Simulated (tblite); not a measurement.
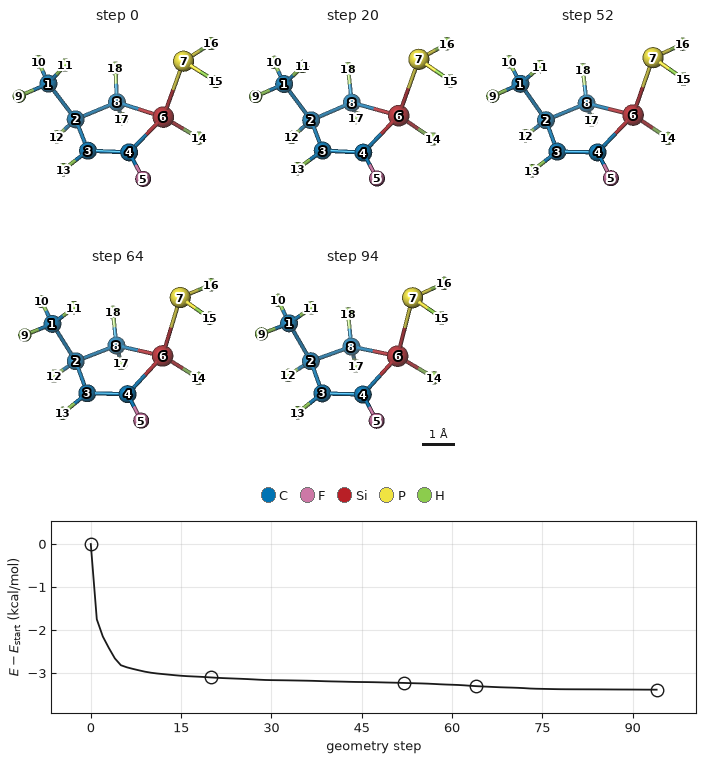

Frames of a relaxation of C$_{5}$H$_{10}$FPSi, marked on the history of the run. A ball-and-stick model, seen at a tilt.

Computed with GFN2-xTB geometry optimisation, gas phase (tblite). 

**Describe the path.**

The energy falls by 3.38 kcal/mol in 94 geometry steps. The atom that moves furthest after the best rigid fit is H11 (0.36 Å). By element the largest moves are H 0.36 Å, P 0.23 Å, C 0.20 Å, Si 0.07 Å, F 0.07 Å. Among the contacts that change: C4–Si6 1.827 → 1.889 Å, C2–C3 1.540 → 1.499 Å, Si6–P7 2.211 → 2.245 Å, P7–H15 1.410 → 1.385 Å. Among the angles between lasting bonds that change: C4–Si6–H14 115.7° → 111.7°, Si6–P7–H15 97.7° → 94.7°, C2–C1–H11 112.6° → 109.6°. Cost: 0.8 s on 1 thread of Arm Neoverse V1, on a shared host. From step 0 to 20: H11 moves most (0.09 Å), energy −3.10 kcal/mol. From step 20 to 52: H atoms move most (0.12 Å), energy −0.13 kcal/mol. From step 52 to 64: H15 moves most (0.14 Å), energy −0.07 kcal/mol. From step 64 to 94: H16 moves most (0.10 Å), energy −0.08 kcal/mol.

```json
{"step": "0", "E − E(0), kcal/mol": "0.00"}
{"step": "1", "E − E(0), kcal/mol": "-1.75"}
{"step": "2", "E − E(0), kcal/mol": "-2.15"}
{"step": "3", "E − E(0), kcal/mol": "-2.41"}
{"step": "4", "E − E(0), kcal/mol": "-2.65"}
{"step": "5", "E − E(0), kcal/mol": "-2.81"}
{"step": "6", "E − E(0), kcal/mol": "-2.86"}
{"step": "7", "E − E(0), kcal/mol": "-2.90"}
{"step": "8", "E − E(0), kcal/mol": "-2.93"}
{"step": "9", "E − E(0), kcal/mol": "-2.96"}
{"step": "10", "E − E(0), kcal/mol": "-2.99"}
{"step": "14", "E − E(0), kcal/mol": "-3.05"}
{"step": "19", "E − E(0), kcal/mol": "-3.09"}
{"step": "23", "E − E(0), kcal/mol": "-3.12"}
{"step": "28", "E − E(0), kcal/mol": "-3.15"}
{"step": "32", "E − E(0), kcal/mol": "-3.16"}
{"step": "37", "E − E(0), kcal/mol": "-3.18"}
{"step": "41", "E − E(0), kcal/mol": "-3.19"}
{"step": "45", "E − E(0), kcal/mol": "-3.20"}
{"step": "50", "E − E(0), kcal/mol": "-3.22"}
{"step": "54", "E − E(0), kcal/mol": "-3.23"}
{"step": "59", "E − E(0), kcal/mol": "-3.26"}
{"step": "63", "E − E(0), kcal/mol": "-3.29"}
{"step": "67", "E − E(0), kcal/mol": "-3.32"}
{"step": "72", "E − E(0), kcal/mol": "-3.34"}
{"step": "76", "E − E(0), kcal/mol": "-3.36"}
{"step": "81", "E − E(0), kcal/mol": "-3.37"}
{"step": "85", "E − E(0), kcal/mol": "-3.37"}
{"step": "90", "E − E(0), kcal/mol": "-3.38"}
{"step": "94", "E − E(0), kcal/mol": "-3.38"}
```
